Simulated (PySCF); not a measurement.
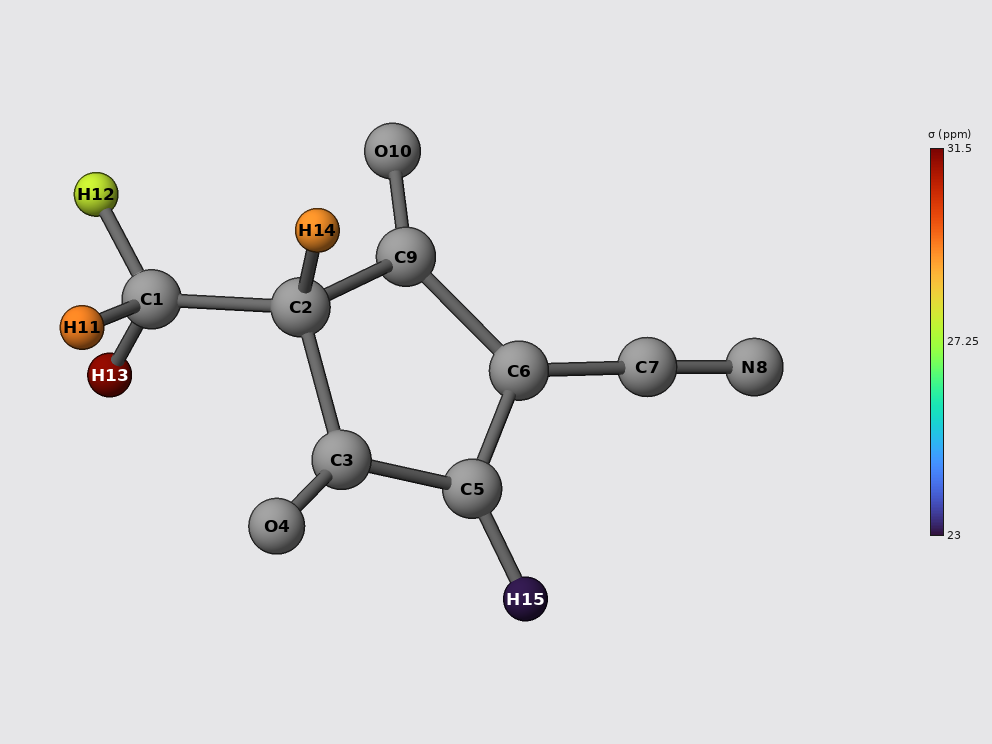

Atoms are coloured by their isotropic NMR shieldings (H only, the others grey). Geometry: a frame of a GFN2-xTB molecular-dynamics simulation, not a minimum. Properties computed with GIAO PBE0/pcSseg-1 NMR shielding, non-relativistic, gas phase (PySCF 2.14.0).

List the isotropic NMR shieldings of the H atoms.

```json
{"atom": "H11", "σ (ppm)": "29.28"}
{"atom": "H12", "σ (ppm)": "27.72"}
{"atom": "H13", "σ (ppm)": "31.24"}
{"atom": "H14", "σ (ppm)": "29.12"}
{"atom": "H15", "σ (ppm)": "23.11"}
```

Time and hardware: the PBE0/pcSseg-1 NMR shielding run behind this (15 atoms in its input) took 32 s on one thread (processor not recorded).
